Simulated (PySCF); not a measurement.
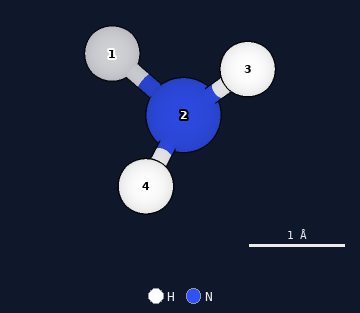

*The input geometry (ball-and-stick view, seen at a tilt; atoms are numbered from 1 in the order of the input).*

Bond lengths as drawn: H–N 1.01 Å.

# NH3: geometry relaxation

NH3, computed with RKS PBE0-D4/def2-TZVP, density fitting (PySCF 2.14.0).

### Input
```python
import json, numpy as np
from pyscf import gto, scf, dft, mp, cc
EV, BOHR = 27.211386245988, 0.529177210903
mol = gto.M(atom="""
H 1.651813 -0.630155 0.791682
N 0.683454 -0.779315 1.048214
H 0.544039 -1.774972 1.168126
H 0.540042 -0.339474 1.948947
""", basis="def2-tzvp", charge=0, spin=0, max_memory=7225, verbose=0)
def mean_field(mol, dm=None):
    mf = dft.RKS(mol, xc="pbe0").density_fit()
    mf.conv_tol = 1e-9; mf.grids.level = 4
    mf.kernel(dm0=dm)
    if not mf.converged: mf = mf.newton().run(mf.mo_coeff, mf.mo_occ)
    assert mf.converged
    return mf
def d4(mol):
    from pyscf.dispersion.dftd4 import DFTD4Dispersion
    real = gto.M(atom=[(mol.atom_pure_symbol(i), mol.atom_coord(i)) for i in range(4)], unit='B', charge=mol.charge, spin=None, basis='def2-svp', verbose=0)
    r = DFTD4Dispersion(real, xc="pbe0", atm=True).get_dispersion(grad=True); return r["energy"], r["gradient"]
def energy_and_gradient(mol, dm=None):
    mf = mean_field(mol, dm); e, g = d4(mol)
    return mf, (mf.e_tot + e) * EV, (mf.nuc_grad_method().kernel()[:4] + g) * EV / BOHR
out = {}
# rational-function steps on a BFGS-updated Hessian; the first Hessian (eV/A^2) comes from GFN2-xTB
H = np.load("h0.npy"); x = mol.atom_coords(unit="A").ravel(); dm = old = None; trust = 0.2; steps = []
for it in range(90):
    mol.set_geom_(x.reshape(-1, 3), unit="A"); mf, e, g = energy_and_gradient(mol, dm); g = g.ravel(); dm = mf.make_rdm1()
    print(f"relax step {it + 1}: E = {e:.6f} eV, largest force component {abs(g).max():.4f} eV/A", flush=True); steps.append([e, x.reshape(-1, 3).tolist(), (-g).reshape(-1, 3).tolist()])
    if abs(g).max() < 0.008: out['converged'] = True; break
    if old is not None:
        s, z = x - old[0], g - old[1]
        if s @ z > 1e-8: H = H + np.outer(z, z) / (s @ z) - np.outer(H @ s, H @ s) / (s @ H @ s)
        trust = max(0.03, trust / 2) if e > old[2] + 1e-4 else min(0.35, trust * 1.3)
    w, V = np.linalg.eigh(H); w = np.maximum(abs(w), 0.08); f = V.T @ g; M = np.diag(np.append(w, 0.0)); M[-1, :-1] = M[:-1, -1] = f
    dx = V @ (-f / (w - np.linalg.eigvalsh(M)[0])); big = np.linalg.norm(dx.reshape(-1, 3), axis=1).max(); dx *= min(1, trust / big)
    old = (x, g, e); x = x + dx
out.update(energy=e, forces=steps[-1][2], positions=steps[-1][1], steps=steps)
out['s2'] = mf.spin_square()[0]; out['nelec'] = mol.nelec
print(f"Total energy {out['energy']:.6f} eV, <S^2> {out['s2']:.4f}")
json.dump(out, open("out.json", "w"), default=float)
```

Run as:
```bash
OMP_NUM_THREADS=4 python run.py
```

### What the program printed
```
relax step 1: E = -1537.808881 eV, largest force component 0.0562 eV/A
relax step 2: E = -1537.809336 eV, largest force component 0.0143 eV/A
relax step 3: E = -1537.809357 eV, largest force component 0.0013 eV/A
```

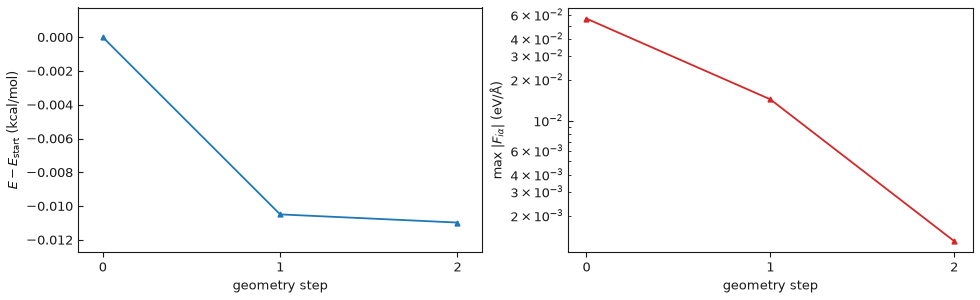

*Progress of the relaxation, step by step (the first geometry is step 0 here and step 1 in the log).*

After 2 geometry steps the energy has fallen by 0.01 kcal/mol. Largest force component: 0.056 eV/Å at the start, 0.0013 eV/Å at the end. The largest move after the best rigid fit is that of N2, 0.006 Å. Largest moves by element: N 0.006 Å, H 0.005 Å. (Atoms are counted from 1 in the order of the input.)

```
Total energy -1537.809357 eV, <S^2> 0.0000
```

### Trajectory as extended XYZ (Å, eV, eV/Å), 3 frames, from step=1 to step=3
```
4
Properties=species:S:1:pos:R:3:forces:R:3 step=1 energy=-1537.80888
H     1.6518   -0.6302    0.7917   -0.0284  -0.0490   0.0169
N     0.6835   -0.7793    1.0482   -0.0191   0.0562  -0.0211
H     0.5440   -1.7750    1.1681    0.0438   0.0274   0.0138
H     0.5400   -0.3395    1.9489    0.0036  -0.0347  -0.0095
4
Properties=species:S:1:pos:R:3:forces:R:3 step=2 energy=-1537.80934
H     1.6508   -0.6338    0.7927    0.0006  -0.0006   0.0077
N     0.6809   -0.7762    1.0459   -0.0114  -0.0008  -0.0143
H     0.5475   -1.7723    1.1691    0.0038   0.0048   0.0044
H     0.5401   -0.3416    1.9493    0.0069  -0.0034   0.0022
4
Properties=species:S:1:pos:R:3:forces:R:3 step=3 energy=-1537.80936
H     1.6507   -0.6342    0.7935    0.0001   0.0003   0.0001
N     0.6801   -0.7756    1.0449   -0.0001   0.0013   0.0005
H     0.5474   -1.7717    1.1689   -0.0003  -0.0012   0.0002
H     0.5412   -0.3424    1.9495    0.0003  -0.0004  -0.0009
```

### Key numbers

- outcome: converged
- total energy: −1537.8094 eV
- largest force (length of the vector) at the end: 0.001 eV/Å
- hardware: 4 threads of Arm Neoverse V2, 23 GiB of memory available, shared host
- wall time: 2.6 s (CPU time 6.3 s)
- peak memory: 0.5 GiB
